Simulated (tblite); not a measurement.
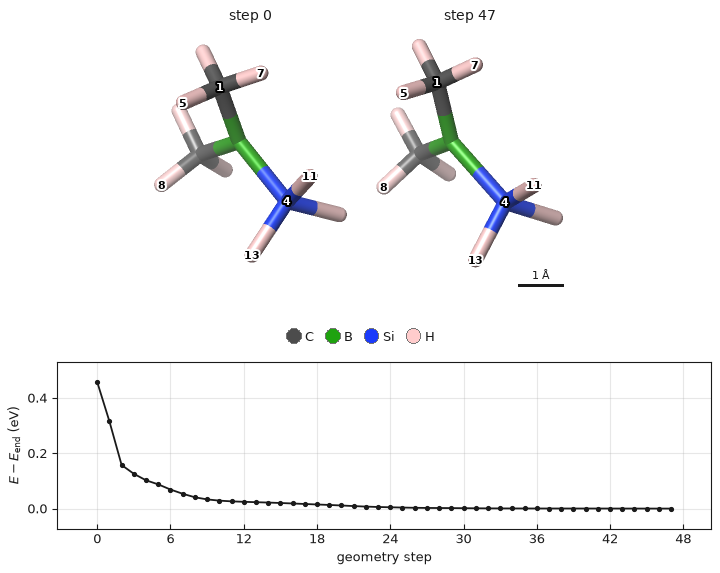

First and last geometry of a relaxation of C2H9BSi, with the history of the run. Style: stick. Shown from a free direction.

Computed with GFN2-xTB geometry optimisation, gas phase (tblite). 

Question: Read the history and describe the run.

Answer: It converged. Over 47 geometry steps the energy falls by 0.457 eV. The largest moves after the best rigid fit, 0.23 Å, are those of H atoms. Largest moves by element: H 0.23 Å, B 0.19 Å, C 0.10 Å, Si 0.03 Å. Near-neighbour distances that change, for instance: B–Si 1.937 → 1.970 Å, C–H 1.121 → 1.093 Å, H–Si 1.458 → 1.473 Å, C–H 1.102 → 1.090 Å. Among the angles between lasting bonds that change: B–C–H 105.3° → 114.7°, H–Si–H 113.5° → 104.8°, B–C–H 105.1° → 113.6°.

Timing: the GFN2-xTB geometry optimisation behind this (13 atoms in its input) took 0.17 s of wall time on one thread of Arm Neoverse V1, with a peak memory of 0.18 GiB. The host was shared, so the time is rough.
